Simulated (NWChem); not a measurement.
## Single-point calculation, with input and output: CH₇FSi₂

System: CH₇FSi₂.
Method: HF/cc-pVDZ, RHF (NWChem 7.3.0).

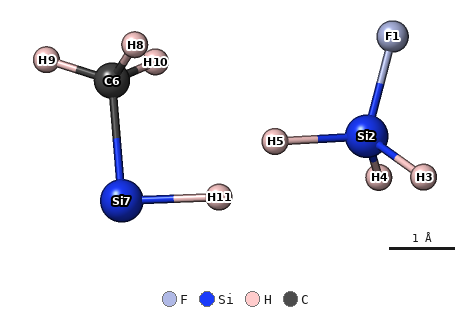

Figure 1. The structure (ball-and-stick view, seen at a tilt; atoms are numbered from 1 in the order of the input). Bond lengths as drawn: C–H 1.09 to 1.10 Å, C–Si 1.89 Å, F–Si 1.60 Å and H–Si 1.48 to 1.53 Å.

**The input**
```
start ch7fsi2
title "CH7FSi2 hf"
memory 2200 mb
geometry noautosym nocenter noautoz
  F     -1.284600     0.177520     0.866280
  Si     0.033300    -0.004580    -0.022420
  H     -0.377800    -0.177880    -1.435420
  H      0.758600    -1.203180     0.459880
  H      0.870500     1.208120     0.131680
  C      1.538680     3.847370     0.953100
  Si     2.670080     3.300940    -0.461980
  H      0.658980     4.362020     0.545780
  H      2.026370     4.497620     1.680320
  H      1.146560     2.962730     1.471540
  H      1.587110     2.472490    -1.157960
end
basis spherical bse
  * library cc-pVDZ
end
scf
  nopen 0
  rhf
  thresh 1e-08
  maxiter 80
  noprint "final vectors analysis"
end
task scf energy
```

Machine: 1 thread of Intel Xeon @ 2.50GHz (Skylake/Cascade Lake), 16 GiB of memory available, shared host.

Run as:
```bash
nwchem ch7fsi2.nw > ch7fsi2.out
```

**What the program printed**
```
Northwest Computational Chemistry Package (NWChem) 7.3.0
             --------------------------------------------------------

           Job information
           ---------------

    nwchem branch   = 7.3.0
    use scalapack   = T
    input           = ch7fsi2.nw
    prefix          = ch7fsi2.
    data base       = ./ch7fsi2.db
    status          = startup
    nproc           =        1

           Memory information
           ------------------

    heap     =     72089600 doubles =      550.0 Mbytes
    stack    =     72089597 doubles =      550.0 Mbytes
    global   =    144179200 doubles =     1100.0 Mbytes (distinct from heap & stack)
    total    =    288358397 doubles =     2200.0 Mbytes
    verify   = yes
    hardfail = no

           Directory information
           ---------------------

  0 permanent = .
  0 scratch   = .

                                NWChem Input Module
                                -------------------

                                    CH7FSi2 hf
                                    ----------

 Scaling coordinates for geometry "geometry" by  1.889725989
 (inverse scale =  0.529177249)

                             Geometry "geometry" -> ""
                             -------------------------

 Output coordinates in angstroms (scale by  1.889725989 to convert to a.u.)

  No.       Tag          Charge          X              Y              Z
 ---- ---------------- ---------- -------------- -------------- --------------
    1 F                    9.0000    -1.28460000     0.17752000     0.86628000
    2 Si                  14.0000     0.03330000    -0.00458000    -0.02242000
    3 H                    1.0000    -0.37780000    -0.17788000    -1.43542000
    4 H                    1.0000     0.75860000    -1.20318000     0.45988000
    5 H                    1.0000     0.87050000     1.20812000     0.13168000
    6 C                    6.0000     1.53868000     3.84737000     0.95310000
    7 Si                  14.0000     2.67008000     3.30094000    -0.46198000
    8 H                    1.0000     0.65898000     4.36202000     0.54578000
    9 H                    1.0000     2.02637000     4.49762000     1.68032000
   10 H                    1.0000     1.14656000     2.96273000     1.47154000
   11 H                    1.0000     1.58711000     2.47249000    -1.15796000

      Atomic Mass
      -----------

      F                 18.998400
      Si                27.976930
      H                  1.007825
      C                 12.000000

 Effective nuclear repulsion energy (a.u.)     187.0956539729

            Nuclear Dipole moment (a.u.)
            ----------------------------
        X                 Y               Z
 ---------------- ---------------- ----------------
    79.7243647185   160.5376273462    15.9291428646

            XYZ format geometry
            -------------------
    11
 geometry
 F                    -1.28460000     0.17752000     0.86628000
 Si                    0.03330000    -0.00458000    -0.02242000
 H                    -0.37780000    -0.17788000    -1.43542000
 H                     0.75860000    -1.20318000     0.45988000
 H                     0.87050000     1.20812000     0.13168000
 C                     1.53868000     3.84737000     0.95310000
 Si                    2.67008000     3.30094000    -0.46198000
 H                     0.65898000     4.36202000     0.54578000
 H                     2.02637000     4.49762000     1.68032000
 H                     1.14656000     2.96273000     1.47154000
 H                     1.58711000     2.47249000    -1.15796000

 ==============================================================================
                                internuclear distances
 ------------------------------------------------------------------------------
       center one      |      center two      | atomic units |  angstroms
 ------------------------------------------------------------------------------
    2 Si               |   1 F                |     3.02345  |     1.59994
    3 H                |   2 Si               |     2.80012  |     1.48176
    4 H                |   2 Si               |     2.79993  |     1.48166
    5 H                |   2 Si               |     2.79992  |     1.48165
    7 Si               |   6 C                |     3.57608  |     1.89238
    8 H                |   6 C                |     2.07409  |     1.09756
    9 H                |   6 C                |     2.06103  |     1.09065
   10 H                |   6 C                |     2.07451  |     1.09778
   11 H                |   7 Si               |     2.89291  |     1.53086
 ------------------------------------------------------------------------------
                         number of included internuclear distances:          9
 ==============================================================================

 ==============================================================================
                                 internuclear angles
 ------------------------------------------------------------------------------
        center 1       |       center 2       |       center 3       |  degrees
 ------------------------------------------------------------------------------
    1 F                |   2 Si               |   3 H                |   108.33
    1 F                |   2 Si               |   4 H                |   108.33
    1 F                |   2 Si               |   5 H                |   108.33
    3 H                |   2 Si               |   4 H                |   110.59
    3 H                |   2 Si               |   5 H                |   110.59
    4 H                |   2 Si               |   5 H                |   110.59
    7 Si               |   6 C                |   8 H                |   109.70
    7 Si               |   6 C                |   9 H                |   113.79
    7 Si               |   6 C                |  10 H                |   109.51
    8 H                |   6 C                |   9 H                |   109.04
    8 H                |   6 C                |  10 H                |   105.48
    9 H                |   6 C                |  10 H                |   108.98
    6 C                |   7 Si               |  11 H                |    94.20
 ------------------------------------------------------------------------------
                            number of included internuclear angles:         13
 ==============================================================================

 Summary of "ao basis" -> "" (spherical)
 ------------------------------------------------------------------------------
       Tag                 Description            Shells   Functions and Types
 ---------------- ------------------------------  ------  ---------------------
 *                          cc-pVDZ                   on all atoms

                      Basis "ao basis" -> "ao basis" (spherical)
                      -----
  [basis functions not shown]

 Summary of "ao basis" -> "ao basis" (spherical)
 ------------------------------------------------------------------------------
       Tag                 Description            Shells   Functions and Types
 ---------------- ------------------------------  ------  ---------------------
 F                          cc-pVDZ                  6       14   3s2p1d
 Si                         cc-pVDZ                  8       18   4s3p1d
 H                          cc-pVDZ                  3        5   2s1p
 C                          cc-pVDZ                  6       14   3s2p1d

                                 NWChem SCF Module
                                 -----------------

                                    CH7FSi2 hf

  ao basis        = "ao basis"
  functions       =    99
  atoms           =    11
  closed shells   =    25
  open shells     =     0
  charge          =   0.00
  wavefunction    = RHF
  input vectors   = atomic
  output vectors  = ./ch7fsi2.movecs
  use symmetry    = F
  symmetry adapt  = F

 Summary of "ao basis" -> "ao basis" (spherical)
 ------------------------------------------------------------------------------
       Tag                 Description            Shells   Functions and Types
 ---------------- ------------------------------  ------  ---------------------
 F                          cc-pVDZ                  6       14   3s2p1d
 Si                         cc-pVDZ                  8       18   4s3p1d
 H                          cc-pVDZ                  3        5   2s1p
 C                          cc-pVDZ                  6       14   3s2p1d

 Forming initial guess at       0.1s

      Superposition of Atomic Density Guess
      -------------------------------------

 Sum of atomic energies:        -718.21550116

      Non-variational initial energy
      ------------------------------

 Total energy =    -719.309894
 1-e energy   =   -1366.259902
 2-e energy   =     459.854355
 HOMO         =      -0.214369
 LUMO         =      -0.072788

 Starting SCF solution at       2.1s

 ----------------------------------------------
         Quadratically convergent ROHF

 Convergence threshold     :          1.000E-08
 Maximum no. of iterations :           80
 Final Fock-matrix accuracy:          1.000E-10
 ----------------------------------------------

              iter       energy          gnorm     gmax       time
             ----- ------------------- --------- --------- --------
                 1     -719.1536693793  9.26D-01  2.02D-01      6.4
                 2     -719.2094884656  3.18D-01  8.67D-02     15.1
                 3     -719.2183408783  1.40D-02  3.91D-03     25.3
                 4     -719.2183767191  1.55D-04  7.19D-05     42.2
                 5     -719.2183767283  2.03D-08  3.99D-09     75.0
                 6     -719.2183767283  8.11D-10  3.52D-10     87.8

       Final RHF  results
       ------------------

         Total SCF energy =   -719.218376728312
      One-electron energy =  -1369.049819529295
      Two-electron energy =    462.735788828069
 Nuclear repulsion energy =    187.095653972914

        Time for solution =     85.7s

             Final eigenvalues
             -----------------

              1
    1  -68.8339
    2  -68.7923
    3  -26.2849
    4  -11.2174
    5   -6.1785
    6   -6.1378
    7   -4.2864
    8   -4.2840
    9   -4.2839
   10   -4.2415
   11   -4.2394
   12   -4.2383
   13   -1.5862
   14   -0.9504
   15   -0.7753
   16   -0.6641
   17   -0.6624
   18   -0.6510
   19   -0.6282
   20   -0.5646
   21   -0.5560
   22   -0.4917
   23   -0.4887
   24   -0.4337
   25   -0.3183
   26    0.0261
   27    0.1302
   28    0.1535
   29    0.1796
   30    0.1925
   31    0.2231
   32    0.2361
   33    0.2490
   34    0.2564
   35    0.2704

 center of mass
 --------------
 x =   1.53606347 y =   3.13581571 z =   0.32268072

 moments of inertia (a.u.)
 ------------------
        1139.635422405723        -736.179943280418         165.936061966775
        -736.179943280418         872.954467081342          39.242409572642
         165.936061966775          39.242409572642        1745.554862586977

  Mulliken analysis of the total density
  --------------------------------------

    Atom       Charge   Shell Charges
 -----------   ------   -------------------------------------------------------
    1 F    9     9.45   2.00  0.88  1.04  3.34  2.19  0.00
    2 Si  14    13.11   2.00  2.01  0.73  0.27  6.00  1.31  0.44  0.35
    3 H    1     1.13   0.74  0.38  0.01
    4 H    1     1.14   0.74  0.39  0.01
    5 H    1     1.17   0.74  0.42  0.01
    6 C    6     6.32   2.00  0.63  0.50  2.03  1.11  0.03
    7 Si  14    13.69   2.00  2.01  0.89  0.80  6.00  1.11  0.72  0.16
    8 H    1     0.94   0.73  0.17  0.03
    9 H    1     0.94   0.74  0.17  0.03
   10 H    1     0.94   0.73  0.17  0.03
   11 H    1     1.16   0.73  0.42  0.01

       Multipole analysis of the density wrt the origin
       ------------------------------------------------

     L   x y z        total         open         nuclear
     -   - - -        -----         ----         -------
     0   0 0 0     -0.000000      0.000000     50.000000

     1   1 0 0      0.166799      0.000000     79.724365
     1   0 1 0      0.055692      0.000000    160.537627
     1   0 0 1     -0.095875      0.000000     15.929143

     2   2 0 0    -37.716765      0.000000    495.424543
     2   1 1 0     -2.529643      0.000000    629.839589
     2   1 0 1      3.165491      0.000000    -49.553142
     2   0 2 0    -28.692976      0.000000   1066.783810
     2   0 1 1      0.474231      0.000000     47.614661
     2   0 0 2    -31.922794      0.000000     86.120764

 Task  times  cpu:       87.8s     wall:       87.8s
 Total times  cpu:       87.8s     wall:       87.8s
```

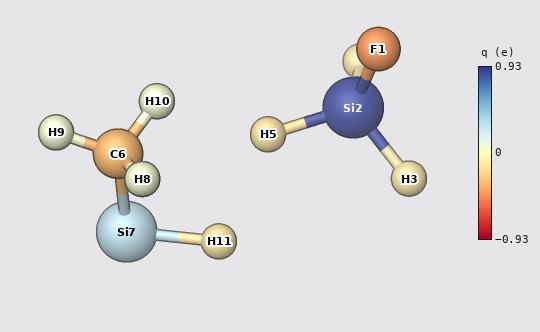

Figure 2. Mulliken charges, as the colour of each atom (ball-and-stick view, seen at a tilt; atoms are numbered from 1 in the order of the input). By element: F −0.45, Si +0.31 to +0.89, H −0.17 to +0.06 and C −0.32 e.

**Summary**

- outcome: converged
- total energy: −719.218377 hartree
- basis functions: 99
- dipole moment: 0.51 D
- wall time: 89 s
- peak memory: 0.099 GiB
